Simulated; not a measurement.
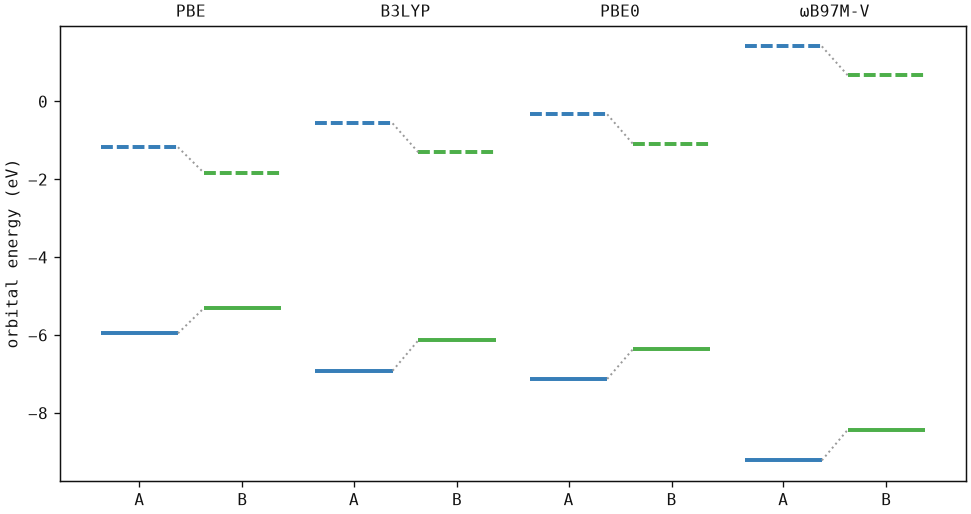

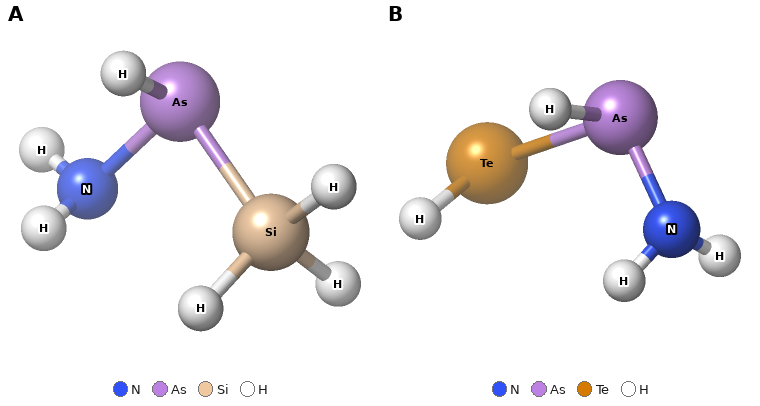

One change: A, SiAsNH₆ (SMILES N[AsH][SiH3]), becomes B, AsNH₄Te (SMILES N[AsH][TeH]). SiH₃ on As is replaced by TeH. HOMO (solid) and LUMO (dashed) computed in def2-TZVPP at PBE0-D4/def2-TZVP geometries, both minima by their frequencies, gas phase. Empty levels above zero depend strongly on the basis.

> What does the change do to HOMO and LUMO?

PBE: the HOMO rises by 0.64 eV, the LUMO falls by 0.65 eV, and the separation goes from 4.78 to 3.48 eV. B3LYP: the HOMO rises by 0.78 eV, the LUMO falls by 0.74 eV, and the separation goes from 6.35 to 4.83 eV. PBE0: the HOMO rises by 0.77 eV, the LUMO falls by 0.76 eV, and the separation goes from 6.79 to 5.27 eV. ωB97M-V: the HOMO rises by 0.78 eV, the LUMO falls by 0.74 eV, and the separation goes from 10.63 to 9.11 eV.

> Do the functionals agree on the effect?

They agree on the direction for both levels; the HOMO shift lies between 0.64 and 0.78 eV and the LUMO shift between −0.76 and −0.65 eV, while the separations themselves differ by up to 5.9 eV between functionals.

Caveats: core potentials past krypton; spin-orbit coupling is left out, and with Te it can shift these values.
